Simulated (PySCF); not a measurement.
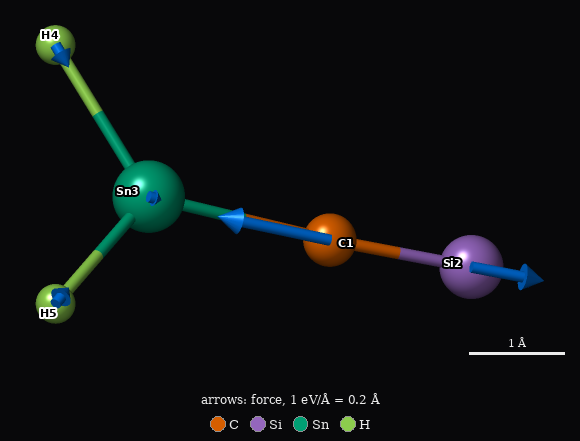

Starting geometry of CH₂SiSn with the computed forces as blue arrows. Style: ball-and-stick. Shown at a tilt.

Method: RKS PBE-D4/def2-SVP, density fitting in PySCF. 

**What follows when this structure is relaxed?**

It isn't relaxed: the largest force vector, on C1, is 6.46 eV/Å. The final displacements follow the starting forces only in part (cosine between the two patterns 0.53). The largest moves after the best rigid fit, 0.17 Å, are those of H4 and H5. By element the largest moves are H 0.17 Å, C 0.15 Å, Si 0.05 Å. Sn stays in place. Near-neighbour distances that change, for instance: Sn3–H4 1.904 → 1.730 Å, C1–Sn3 2.125 → 1.975 Å, C1–Si2 1.600 → 1.695 Å. Over 8 geometry steps the energy falls by 63.6 kJ/mol. Cost: 34 s on 2 threads of AMD EPYC 7B13, on a shared host.
